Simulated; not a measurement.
# K on Pd(111): the work function

The potential energy of an electron, averaged over planes parallel to the surface, for a clean slab of Pd(111) and one with K on its upper face (LDA). Zero is each slab's Fermi level.

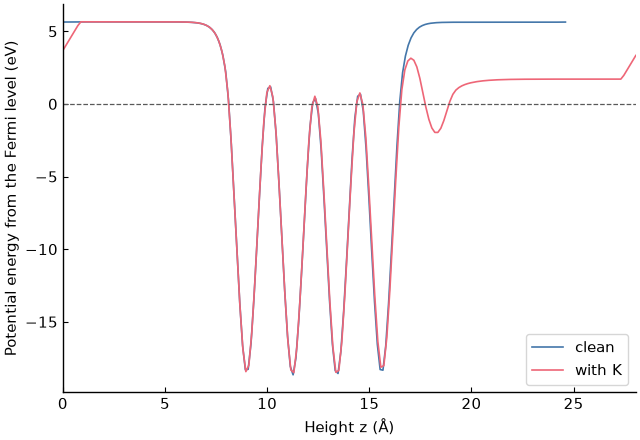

There is one K atom to 26.2 Å² of surface. K lowers the work function of the covered face from 5.63 to 1.71 eV; the bare lower face of the same slab stays at 5.65 eV. A drop means that the layer carries a dipole with its positive end outwards, of 0.57 e Å for each adsorbate. The slopes at the cell's edges are the counter-step of the dipole correction.

Values given without a source come from calculations.

Measured cost of the runs behind these results (LDA, cutoff 420 eV), all on 4 threads of Arm Neoverse V1, shared host:

| run | formula | atoms | k-mesh | wall time |
| --- | --- | --- | --- | --- |
| relaxation of atoms | Pd | 4 | 12×12×1 | 12 s |
| relaxation of atoms and DOS | KPd16 | 17 | 6×6×1 | 4.5 min |
